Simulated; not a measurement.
Run report: CuO, single-point calculation

CuO (P6₃mc, 8 atoms in the cell), computed with DFT PBEsol+U, scalar-relativistic, plane waves, PAW, Ueff = 1 eV on Cu atom 1 d; Ueff = 1 eV on Cu atom 2 d; Ueff = 1 eV on Cu atom 5 d; Ueff = 1 eV on Cu atom 6 d.

The structure was built on a prototype by a generator; it need not be a known phase. The run did not end well. It belongs to a series of runs on one base structure; here: antiferromagnetic site moments held at first, then free.

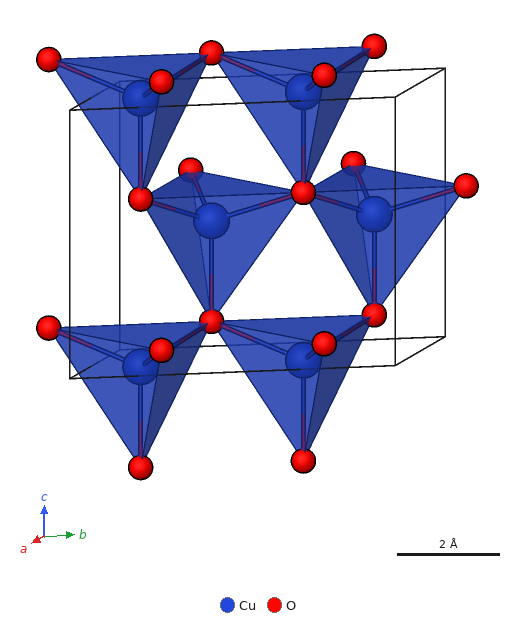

*The structure as given in the input (polyhedral view of the cell of the calculation, seen slightly off an axis; polyhedra are completed across the faces of the cell).*

What the run reported

| quantity | value |
| --- | --- |
| outcome | stopped at the time limit |
| space group (tolerance 0.01 Å) | P6₃mc (186) |
| hardware | 4 threads of Arm Neoverse V2, 24 GiB of memory available, shared host |
| wall time | 58 s (CPU time 3.8 min) |
| peak memory | 0.82 GiB |

The run was cut off by its time limit, so the output is incomplete. The program warns: the SCF threshold is looser than advised for the printed stress.

Input file
```yaml
crystal:
  lattice:
    - [3.28802443, 0.0, 0.0]
    - [-3.28802442, 5.69502536, 0.0]
    - [0.0, 0.0, 5.38502486]
  atoms:
    - { symbol: Cu, position: [0.6666666667, 0.1666666667, 0.0], spin: 0.41 }
    - { symbol: Cu, position: [0.3333333333, 0.3333333333, 0.5], spin: -0.41 }
    - { symbol: O, position: [0.6666666667, 0.1666666667, 0.6252] }
    - { symbol: O, position: [0.3333333333, 0.3333333333, 0.1252] }
    - { symbol: Cu, position: [0.6666666667, 0.6666666667, 0.0], spin: 0.41 }
    - { symbol: Cu, position: [0.3333333333, 0.8333333333, 0.5], spin: -0.41 }
    - { symbol: O, position: [0.6666666667, 0.6666666667, 0.6252] }
    - { symbol: O, position: [0.3333333333, 0.8333333333, 0.1252] }
basis:
  ecutwfc: 420
  ecutrho_ratio: 4
kpoints:
  mp_grid: { grid: [7, 7, 4] }
hamiltonian:
  xc: pbesol
  hubbard:
    sites:
      - { site: 0, l: d, u_eff: 1.0, starting_ns: [{ spin: up, occupation_matrix: s0up }, { spin: down, occupation_matrix: s0down }] }
      - { site: 1, l: d, u_eff: 1.0, starting_ns: [{ spin: up, occupation_matrix: s1up }, { spin: down, occupation_matrix: s1down }] }
      - { site: 4, l: d, u_eff: 1.0, starting_ns: [{ spin: up, occupation_matrix: s4up }, { spin: down, occupation_matrix: s4down }] }
      - { site: 5, l: d, u_eff: 1.0, starting_ns: [{ spin: up, occupation_matrix: s5up }, { spin: down, occupation_matrix: s5down }] }
    occupation_matrices:
      s0up:
        matrix:
          - [0.97, 0.0, 0.0, 0.0, 0.0]
          - [0.0, 0.97, 0.0, 0.0, 0.0]
          - [0.0, 0.0, 0.97, 0.0, 0.0]
          - [0.0, 0.0, 0.0, 0.97, 0.0]
          - [0.0, 0.0, 0.0, 0.0, 0.97]
      s0down:
        matrix:
          - [0.96561, 0.0, -0.03843, 0.05173, 0.0]
          - [0.0, 0.97, 0.0, 0.0, 0.0]
          - [-0.03843, 0.0, 0.63376, 0.45265, 0.0]
          - [0.05173, 0.0, 0.45265, 0.36063, 0.0]
          - [0.0, 0.0, 0.0, 0.0, 0.97]
      s1up:
        matrix:
          - [0.96561, 0.0, 0.03843, 0.05173, 0.0]
          - [0.0, 0.97, 0.0, 0.0, 0.0]
          - [0.03843, 0.0, 0.63376, -0.45265, 0.0]
          - [0.05173, 0.0, -0.45265, 0.36063, 0.0]
          - [0.0, 0.0, 0.0, 0.0, 0.97]
      s1down:
        matrix:
          - [0.97, 0.0, 0.0, 0.0, 0.0]
          - [0.0, 0.97, 0.0, 0.0, 0.0]
          - [0.0, 0.0, 0.97, 0.0, 0.0]
          - [0.0, 0.0, 0.0, 0.97, 0.0]
          - [0.0, 0.0, 0.0, 0.0, 0.97]
      s4up:
        matrix:
          - [0.97, 0.0, 0.0, 0.0, 0.0]
          - [0.0, 0.97, 0.0, 0.0, 0.0]
          - [0.0, 0.0, 0.97, 0.0, 0.0]
          - [0.0, 0.0, 0.0, 0.97, 0.0]
          - [0.0, 0.0, 0.0, 0.0, 0.97]
      s4down:
        matrix:
          - [0.96561, 0.0, -0.03843, 0.05173, 0.0]
          - [0.0, 0.97, 0.0, 0.0, 0.0]
          - [-0.03843, 0.0, 0.63376, 0.45265, 0.0]
          - [0.05173, 0.0, 0.45265, 0.36063, 0.0]
          - [0.0, 0.0, 0.0, 0.0, 0.97]
      s5up:
        matrix:
          - [0.96561, 0.0, 0.03843, 0.05173, 0.0]
          - [0.0, 0.97, 0.0, 0.0, 0.0]
          - [0.03843, 0.0, 0.63376, -0.45265, 0.0]
          - [0.05173, 0.0, -0.45265, 0.36063, 0.0]
          - [0.0, 0.0, 0.0, 0.0, 0.97]
      s5down:
        matrix:
          - [0.97, 0.0, 0.0, 0.0, 0.0]
          - [0.0, 0.97, 0.0, 0.0, 0.0]
          - [0.0, 0.0, 0.97, 0.0, 0.0]
          - [0.0, 0.0, 0.0, 0.97, 0.0]
          - [0.0, 0.0, 0.0, 0.0, 0.97]
    ns_hold: { iters: 8 }
scf:
  occupations: { method: gaussian, width: 0.05 }
  lower_state_search: "off"
  max_iter: 150
output:
  forces: true
  stress: true
  eigenvalues: true
  populations: true
  hubbard:
    sites:
      - { site: 0, l: d }
      - { site: 1, l: d }
      - { site: 4, l: d }
      - { site: 5, l: d }
magnetization:
  spin_polarized: true
  spin_locking: { lock_spins: true, n_iters: 12 }
```

Launched with:
```bash
dft run input.yaml --threads 4 --pin off --max-ram 6144MiB --backend cpu --events-out ev --progress --plain --runs-dir out
```

Output
```
Warning: output.stress: scf.convergence.dr2_threshold = 1e-7 eV (the SCF's general default) is looser than the 8e-10 eV advised for a printed stress (1e-10 eV for each atom of the cell: 8). What an SCF threshold leaves in a stress goes as its square root, and in the free energy as the threshold itself, and one threshold admits the most on a small cell: of the crystals measured, under no hybrid functional and no lock of the moments, on runs that ended without the residual-converged pass, on stresses that held no estimate of that error, the worst erred by over 100 MPa in a component at 1e-7 eV an atom and by under 5 at 1e-10. Set scf.convergence.dr2_threshold to 8e-10 eV or tighter. The threshold is an SCF's pass mark: one that does not reach it within its budget of iterations ends unconverged, or closes short of it on a stop that the run arms, and scf.convergence.dr2_threshold's page says what that costs each kind of run
Cu: projections on atomic orbitals take those of the free atom [Ne] 3s2 3p6 3d10 4s1, of charge +0.00 (hamiltonian.pseudopotentials.projection_atoms); the dataset's partial waves leave at most 2.0e-6 of an orbital's norm unspanned inside its sphere
O: projections on atomic orbitals take those of the free atom [He] 2s2 2p4, of charge +0.00 (hamiltonian.pseudopotentials.projection_atoms); the dataset's partial waves leave at most 1.9e-8 of an orbital's norm unspanned inside its sphere
Engine: dft, aarch64-unknown-linux-gnu
Pseudopotentials: kind: paw
Pseudopotential: Cu, paw, valence charge 19, recommended cutoff 420 eV (normal), Cu.paw
Pseudopotential: O, paw, valence charge 6, recommended cutoff 420 eV (normal), O.paw
Functional definition: PBEsol
  exchange = pbesol_x
  correlation = pbesol_c
Crystal: 8 atoms, lattice volume = 100.837 Å³
Basis set: ecut = 420 eV, 1941 PW (Γ), exchange–correlation on 48×90×72 points (8 copies of the dense FFT grid, shifted against one another)
Bands: 61, of which v1, the nominal top of the filled ones, is band 50 counted from 1 (49 counted from 0)
Symmetry: 4 space group operations
Space group: P3m1 (ITA 156), of the structure as read, at distance tolerance 4.7e-5 Å
Magnetic group: BNS 186.206 (UNI 1436), of the structure as read, at distance tolerance 4.7e-5 Å
k-points: 60 of 196 (time reversal used)
Non-local potential: Cu, projectors of the file, l = 0: 3, l = 1: 2, l = 2: 3, l = 3: 1
Non-local potential: O, projectors of the file, l = 0: 2, l = 1: 2, l = 2: 1
PAW form: soft (Blöchl's): semilocal exchange-correlation on the pseudo side does not see the compensation charge
PAW frozen core: Cu, regenerated for the run's functional, and the local potential with it (the file was generated under x = pbe(κ = 0.804, μ = 0.2195149727645171), c = pbe(β = 0.06672455060314922))
PAW frozen core: O, regenerated for the run's functional, and the local potential with it (the file was generated under x = pbe(κ = 0.804, μ = 0.2195149727645171), c = pbe(β = 0.06672455060314922))
PAW one-centre angular grid: Cu, 590 points (default); XC on 64 Gauss nodes
PAW one-centre angular grid: O, 110 points (default); XC on 64 Gauss nodes
Initial density: superposition of atomic densities (chi_scale 0.1, normalization cell, long waves kept (reshape's long-wave potential 0.00 eV rms))
Starting moments: Σ|m| = 1.64 μB on 4 of 8 sites
Starting magnetic order: altermagnet, g-wave, bulk spin-momentum locking; spin-degenerate planes through Γ normal to [0 0 1], [1 1 0] of the run's lattice
Initial wavefunctions: pseudopotential atomic-orbital guess
Functional: x = pbesol(κ = 0.804, μ = 0.12345679012345678), c = pbesol(β = 0.046)
iter 1 solved again at ethr=1.59e-3 eV; its pass at ethr=3.10e-3 eV (dr2=1.59e0 eV) is discarded
SCF iter   1: F=—  HF=-28588.281142 eV  |F-HF|=—  |Δ(HF+E_count)|=         —  Δρ=3.20e-2 (↑3.20e-2 ↓3.20e-2)  dr2=1.62e0  dr2_m=1.40e-1  M=0.000 μB ∫|m|=1.697 μB  β_m=0.30  ethr=1.59e-3  ⟨swp⟩=1.1  Hψ=32669  notcnv=0
preconditioner: auto → Kerker (q_TF=auto, 2.725 Å⁻¹)  [metal: Δε(μ)=0.007 eV  Ē_g=10.952 eV  σ=0.050 eV  W_gap=0.08  n_scr=38 (ndim 8)  ℏωp=30.5 eV  f_vac=0.056  D(μ)=9.20/eV (n_scr^D=116)]
spin=Collinear: Kerker preconditioning applied to the charge; magnetization (m = ρ↑ − ρ↓) channel mixes plain (no charge-response kernel on spin).
SCF iter   2: F=—  HF=-28588.337296 eV  |F-HF|=—  |Δ(HF+E_count)|=   5.62e-2  Δρ=2.52e-2 (↑2.52e-2 ↓2.52e-2)  dr2=5.32e-1  dr2_m=2.25e-1  M=0.000 μB ∫|m|=2.373 μB  β_m=0.41  ethr=1.59e-3  ⟨swp⟩=2.9  Hψ=12324  notcnv=0
SCF iter   3: F=—  HF=-28588.571529 eV  |F-HF|=—  |Δ(HF+E_count)|=   2.34e-1  Δρ=1.46e-2 (↑1.46e-2 ↓1.46e-2)  dr2=1.92e-1  dr2_m=8.13e-2  M=-0.000 μB ∫|m|=2.352 μB  β_m=0.43  ethr=5.32e-4  ⟨swp⟩=2.1  Hψ=12006  notcnv=0  defer=444
SCF iter   4: F=—  HF=-28588.756676 eV  |F-HF|=—  |Δ(HF+E_count)|=   1.85e-1  Δρ=1.08e-2 (↑1.08e-2 ↓1.08e-2)  dr2=1.87e-1  dr2_m=2.25e-2  M=0.000 μB ∫|m|=2.458 μB  β_m=0.57  ethr=1.92e-4  ⟨swp⟩=2.4  Hψ=11868  notcnv=0  defer=444
SCF iter   5: F=—  HF=-28588.756789 eV  |F-HF|=—  |Δ(HF+E_count)|=   1.13e-4  Δρ=2.19e-3 (↑2.18e-3 ↓2.19e-3)  dr2=4.38e-3  dr2_m=2.28e-3  M=-0.000 μB ∫|m|=2.464 μB  β_m=0.70  ethr=1.87e-4  ⟨swp⟩=2.2  Hψ=11318  notcnv=0  defer=444
SCF iter   6: F=—  HF=-28588.759681 eV  |F-HF|=—  |Δ(HF+E_count)|=   2.89e-3  Δρ=1.33e-3 (↑1.33e-3 ↓1.21e-3)  dr2=2.12e-3  dr2_m=6.56e-4  M=0.002 μB ∫|m|=2.494 μB  β_m=0.85  ethr=4.38e-6  ⟨swp⟩=2.0  Hψ=12990  notcnv=0  defer=440
SCF iter   7: F=—  HF=-28588.761371 eV  |F-HF|=—  |Δ(HF+E_count)|=   1.69e-3  Δρ=1.51e-3 (↑1.51e-3 ↓1.42e-3)  dr2=5.52e-3  dr2_m=6.50e-4  M=-0.031 μB ∫|m|=2.521 μB  β_m=0.76  ethr=2.12e-6  ⟨swp⟩=2.0  Hψ=10464  notcnv=0  defer=440
SCF iter   8: F=—  HF=-28588.761968 eV  |F-HF|=—  |Δ(HF+E_count)|=   5.97e-4  Δρ=2.67e-3 (↑2.54e-3 ↓2.67e-3)  dr2=1.79e-2  dr2_m=1.96e-3  M=0.060 μB ∫|m|=2.524 μB  β_m=0.52  ethr=2.12e-6  ⟨swp⟩=2.0  Hψ=10190  notcnv=0  defer=440  recentre
SCF iter   9: F=—  HF=-28588.761152 eV  |F-HF|=—  |Δ(HF+E_count)|=   8.16e-4  Δρ=2.30e-4 (↑2.30e-4 ↓1.90e-4)  dr2=1.46e-4  dr2_m=1.10e-5  M=-0.004 μB ∫|m|=2.529 μB  β_m=0.52  ethr=2.12e-6  ⟨swp⟩=2.0  Hψ=9145  notcnv=0  defer=440
Mixer restart at iter 9: flushing history
SCF iter  10: F=—  HF=-28588.762034 eV  |F-HF|=—  |Δ(HF+E_count)|=         —  Δρ=1.98e-4 (↑1.38e-4 ↓1.98e-4)  dr2=8.52e-5  dr2_m=8.54e-6  M=-0.002 μB ∫|m|=2.529 μB  β_m=0.52  ethr=1.46e-7  ⟨swp⟩=1.0  Hψ=6880  notcnv=0  defer=440
SCF iter  11: F=—  HF=-28589.521974 eV  |F-HF|=—  |Δ(HF+E_count)|=   7.60e-1  Δρ=1.07e-2 (↑1.07e-2 ↓1.02e-2)  dr2=6.92e-2  dr2_m=7.13e-2  M=0.008 μB ∫|m|=2.211 μB  β_m=0.13  ethr=8.52e-8  ⟨swp⟩=2.9  Hψ=11329  notcnv=0  defer=440
SCF iter  12: F=—  HF=-28589.598772 eV  |F-HF|=—  |Δ(HF+E_count)|=   7.68e-2  Δρ=8.80e-3 (↑8.67e-3 ↓8.80e-3)  dr2=4.03e-2  dr2_m=5.01e-2  M=-0.002 μB ∫|m|=2.226 μB  β_m=0.15  ethr=8.52e-8  ⟨swp⟩=2.9  Hψ=15696  notcnv=0  defer=440
SCF iter  13: F=—  HF=-28589.640230 eV  |F-HF|=—  |Δ(HF+E_count)|=   4.15e-2  Δρ=7.11e-3 (↑7.11e-3 ↓3.75e-3)  dr2=3.89e-2  dr2_m=1.61e-2  M=0.060 μB ∫|m|=2.291 μB  β_m=0.17  ethr=8.52e-8  ⟨swp⟩=3.1  Hψ=16419  notcnv=0  defer=440
SCF iter  14: F=—  HF=-28589.754784 eV  |F-HF|=—  |Δ(HF+E_count)|=         —  Δρ=6.10e-3 (↑2.68e-3 ↓6.10e-3)  dr2=3.25e-2  dr2_m=1.07e-2  M=-0.071 μB ∫|m|=2.240 μB  β_m=0.34  ethr=8.52e-8  ⟨swp⟩=3.0  Hψ=17357  notcnv=0  defer=440
SCF iter  15: F=—  HF=-28589.886695 eV  |F-HF|=—  |Δ(HF+E_count)|=         —  Δρ=4.40e-3 (↑4.40e-3 ↓3.36e-3)  dr2=4.33e-3  dr2_m=1.21e-2  M=0.017 μB ∫|m|=2.079 μB  β_m=0.58  ethr=8.52e-8  ⟨swp⟩=3.1  Hψ=19525  notcnv=0  defer=440
SCF iter  16: F=—  HF=-28589.934851 eV  |F-HF|=—  |Δ(HF+E_count)|=         —  Δρ=7.84e-3 (↑7.63e-3 ↓7.84e-3)  dr2=7.39e-4  dr2_m=5.51e-2  M=0.000 μB ∫|m|=1.751 μB  β_m=0.58  ethr=8.52e-8  ⟨swp⟩=3.2  Hψ=18358  notcnv=0  defer=456
Mixer restart at iter 16: flushing history
magnetisation lock released at iteration 16: constraint 0 (per_site) let go, since its release ramp ended; its penalty field is off from this iteration on; site 5, the furthest off its target of the 4 held (judged on the first density named): moment -0.313 μB on the last held iteration's output density (held at 0.33 of λ) and -0.320 μB on this iteration's input density, against a target of -0.410 μB
SCF iter  17: F=—  HF=-28589.943984 eV  |F-HF|=—  |Δ(HF+E_count)|=   9.13e-3  Δρ=7.07e-3 (↑7.07e-3 ↓6.05e-3)  dr2=1.42e-3  dr2_m=3.97e-2  M=0.009 μB ∫|m|=1.582 μB  β_m=0.35  ethr=7.39e-7  ⟨swp⟩=2.0  Hψ=11102  notcnv=0  defer=456
SCF iter  18: F=—  HF=-28589.973065 eV  |F-HF|=—  |Δ(HF+E_count)|=   2.91e-2  Δρ=1.34e-2 (↑5.76e-3 ↓1.34e-2)  dr2=3.37e-1  dr2_m=2.11e-2  M=-0.106 μB ∫|m|=1.257 μB  β_m=0.14  ethr=7.39e-7  ⟨swp⟩=2.5  Hψ=14416  notcnv=0  defer=456  recentre
SCF iter  19: F=—  HF=-28589.956548 eV  |F-HF|=—  |Δ(HF+E_count)|=   1.65e-2  Δρ=4.64e-3 (↑4.64e-3 ↓4.27e-3)  dr2=2.62e-4  dr2_m=1.83e-2  M=0.005 μB ∫|m|=1.313 μB  β_m=0.39  ethr=7.39e-7  ⟨swp⟩=2.1  Hψ=13883  notcnv=0  defer=459
SCF iter  20: F=—  HF=-28589.969376 eV  |F-HF|=—  |Δ(HF+E_count)|=   1.28e-2  Δρ=1.51e-3 (↑1.42e-3 ↓1.51e-3)  dr2=7.51e-5  dr2_m=1.95e-3  M=0.005 μB ∫|m|=0.748 μB  β_m=0.64  ethr=2.62e-7  ⟨swp⟩=3.0  Hψ=17312  notcnv=0  defer=462
SCF iter  21: F=—  HF=-28589.972033 eV  |F-HF|=—  |Δ(HF+E_count)|=   2.66e-3  Δρ=8.54e-4 (↑8.54e-4 ↓7.74e-4)  dr2=1.58e-4  dr2_m=5.67e-4  M=0.008 μB ∫|m|=0.465 μB  β_m=0.82  ethr=7.51e-8  ⟨swp⟩=2.5  Hψ=15452  notcnv=0  defer=453
SCF iter  22: F=—  HF=-28589.973429 eV  |F-HF|=—  |Δ(HF+E_count)|=   1.40e-3  Δρ=7.15e-4 (↑5.63e-4 ↓7.15e-4)  dr2=1.06e-3  dr2_m=6.10e-5  M=0.010 μB ∫|m|=0.183 μB  β_m=0.68  ethr=7.51e-8  ⟨swp⟩=3.2  Hψ=16005  notcnv=0  defer=453
SCF iter  23: F=—  HF=-28589.973463 eV  |F-HF|=—  |Δ(HF+E_count)|=   3.44e-5  Δρ=2.08e-4 (↑2.08e-4 ↓1.84e-4)  dr2=8.65e-5  dr2_m=1.31e-5  M=0.015 μB ∫|m|=0.056 μB  β_m=0.75  ethr=7.51e-8  ⟨swp⟩=2.3  Hψ=13409  notcnv=0  defer=453
SCF iter  24: F=—  HF=-28589.973477 eV  |F-HF|=—  |Δ(HF+E_count)|=   1.38e-5  Δρ=2.16e-4 (↑2.16e-4 ↓1.13e-4)  dr2=5.15e-5  dr2_m=8.30e-6  M=0.018 μB ∫|m|=0.039 μB  β_m=0.70  ethr=7.51e-8  ⟨swp⟩=2.0  Hψ=10318  notcnv=0  defer=453
SCF iter  25: F=—  HF=-28589.973474 eV  |F-HF|=—  |Δ(HF+E_count)|=   3.01e-6  Δρ=1.27e-4 (↑8.24e-5 ↓1.27e-4)  dr2=1.05e-5  dr2_m=8.23e-6  M=0.020 μB ∫|m|=0.031 μB  β_m=0.85  ethr=5.15e-8  ⟨swp⟩=2.0  Hψ=10254  notcnv=0  defer=453
SCF iter  26: F=—  HF=-28589.973481 eV  |F-HF|=—  |Δ(HF+E_count)|=   6.96e-6  Δρ=1.39e-4 (↑1.39e-4 ↓1.06e-4)  dr2=2.06e-6  dr2_m=1.35e-5  M=0.028 μB ∫|m|=0.028 μB  β_m=0.92  ethr=1.05e-8  ⟨swp⟩=2.0  Hψ=11315  notcnv=0  defer=453
SCF iter  27: F=—  HF=-28589.973484 eV  |F-HF|=—  |Δ(HF+E_count)|=   3.04e-6  Δρ=1.57e-4 (↑1.57e-4 ↓1.34e-4)  dr2=5.29e-6  dr2_m=1.84e-5  M=0.033 μB ∫|m|=0.033 μB  β_m=0.96  ethr=2.06e-9  ⟨swp⟩=2.1  Hψ=10318  notcnv=0  defer=453
SCF iter  28: F=—  HF=-28589.973488 eV  |F-HF|=—  |Δ(HF+E_count)|=   4.00e-6  Δρ=1.65e-4 (↑1.62e-4 ↓1.65e-4)  dr2=1.13e-6  dr2_m=2.44e-5  M=0.038 μB ∫|m|=0.038 μB  β_m=0.98  ethr=2.06e-9  ⟨swp⟩=2.1  Hψ=11461  notcnv=0  defer=453
SCF iter  29: F=—  HF=-28589.973486 eV  |F-HF|=—  |Δ(HF+E_count)|=   2.18e-6  Δρ=1.54e-4 (↑1.44e-4 ↓1.54e-4)  dr2=5.42e-7  dr2_m=2.04e-5  M=0.035 μB ∫|m|=0.035 μB  β_m=0.99  ethr=1.13e-9  ⟨swp⟩=1.6  Hψ=8725  notcnv=0  defer=453
SCF iter  30: F=—  HF=-28589.973480 eV  |F-HF|=—  |Δ(HF+E_count)|=   5.55e-6  Δρ=1.17e-4 (↑1.17e-4 ↓9.27e-5)  dr2=1.31e-6  dr2_m=9.99e-6  M=0.024 μB ∫|m|=0.024 μB  β_m=0.96  ethr=5.42e-10  ⟨swp⟩=2.0  Hψ=11678  notcnv=0  defer=453
SCF iter  31: F=—  HF=-28589.973477 eV  |F-HF|=—  |Δ(HF+E_count)|=   3.69e-6  Δρ=7.02e-5 (↑5.11e-5 ↓7.02e-5)  dr2=2.03e-6  dr2_m=2.84e-6  M=0.013 μB ∫|m|=0.013 μB  β_m=1.00  ethr=5.42e-10  ⟨swp⟩=2.3  Hψ=12093  notcnv=0  defer=453
SCF iter  32: F=—  HF=-28589.973475 eV  |F-HF|=—  |Δ(HF+E_count)|=   1.52e-6  Δρ=3.00e-5 (↑1.90e-5 ↓3.00e-5)  dr2=8.82e-7  dr2_m=3.23e-7  M=0.004 μB ∫|m|=0.004 μB  β_m=1.00  ethr=5.42e-10  ⟨swp⟩=2.0  Hψ=11896  notcnv=0  defer=453
SCF iter  33: F=—  HF=-28589.973475 eV  |F-HF|=—  |Δ(HF+E_count)|=   1.36e-7  Δρ=1.99e-5 (↑1.99e-5 ↓1.30e-5)  dr2=4.48e-7  dr2_m=1.46e-7  M=0.003 μB ∫|m|=0.003 μB  β_m=1.00  ethr=5.42e-10  ⟨swp⟩=2.0  Hψ=10164  notcnv=0  defer=453
iter 34 did not close the SCF: its close was put off for a magnetic moment that had not settled (scf_convergence_deferred on its scf_iter line)
SCF iter  34: F=-28589.973475 eV  HF=-28589.973475 eV  |F-HF|=1.72e-8  |Δ(HF+E_count)|=   8.95e-8  Δρ=6.56e-6 (↑6.56e-6 ↓3.31e-6)  dr2=3.01e-8  dr2_m=1.77e-8  M=0.001 μB ∫|m|=0.001 μB  β_m=1.00  ethr=1.00e-10  ⟨swp⟩=7.4  Hψ=27740  notcnv=0
```

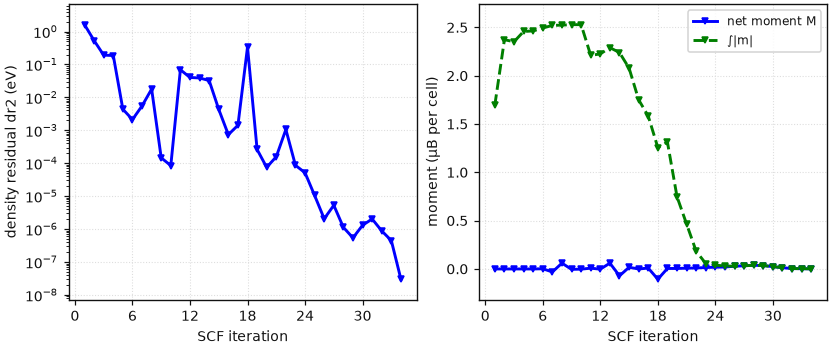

*Convergence of the self-consistent field: density residual dr2 and magnetic moment against the SCF iteration.*

The run ended after 34 iterations. The net moment starts and ends at 0.0 μB per cell, and ∫|m| falls to zero.

```
Error: SIGTERM received: cancelled by the caller after 34 completed SCF iterations
```
